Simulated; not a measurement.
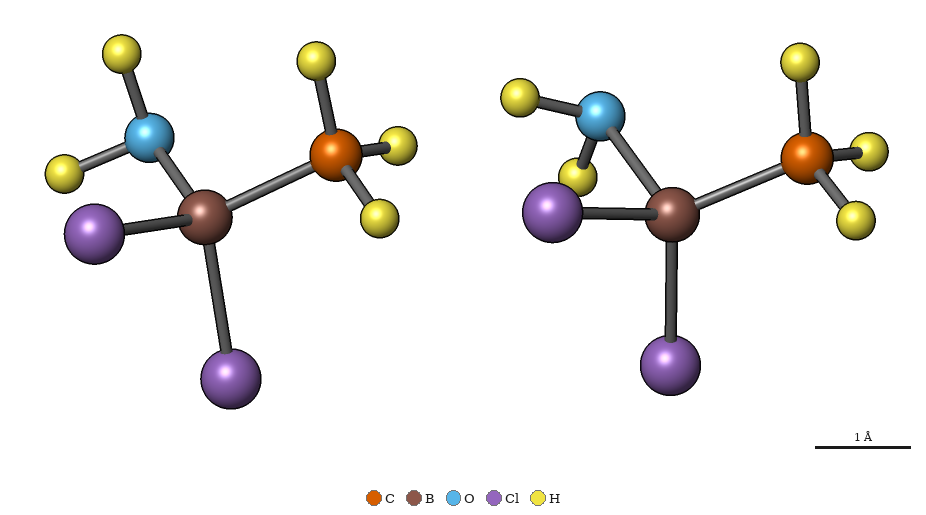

Two geometries of CH₅BCl₂O (coarse preliminary run), drawn at one scale. One is the start of a relaxation, the other its converged end. A ball-and-stick model, seen at a tilt.

All numbers below come from an electronic-structure code, RKS PBE-D4/def2-SVP. Settings: force threshold 0.03 eV/Å; at most 200 steps.

**Which one is relaxed?**

The right one is the relaxed one. The start comes from a force field. The largest move after the best rigid fit is that of an H atom, 0.83 Å. By element the largest moves are H 0.83 Å, Cl 0.30 Å, O 0.27 Å, B 0.16 Å, C 0.12 Å. Some distances before and after: B–O 1.449 → 1.702 Å, C–H 1.046 → 1.109 Å, C–H 1.164 → 1.109 Å, H–O 1.017 → 0.988 Å. Bond angles that change, for instance: O–B–Cl 110.8° → 100.1°, B–O–H 109.1° → 100.7°, O–B–Cl 107.7° → 100.0°. Among other motions, groups turn about B–O by about 55°. Over 9 accepted moves (11 points after the start) the energy falls by 16.2 kcal/mol. The largest force component goes from 3.2 to 0.018 eV/Å. The line search rejected the trial steps at points 8, 10 of the run, counted from 0. The run took roughly 40 core-seconds on a shared host.

Hardware: 2 threads of AMD EPYC 7R13. The machine was shared, and the program was a development build.
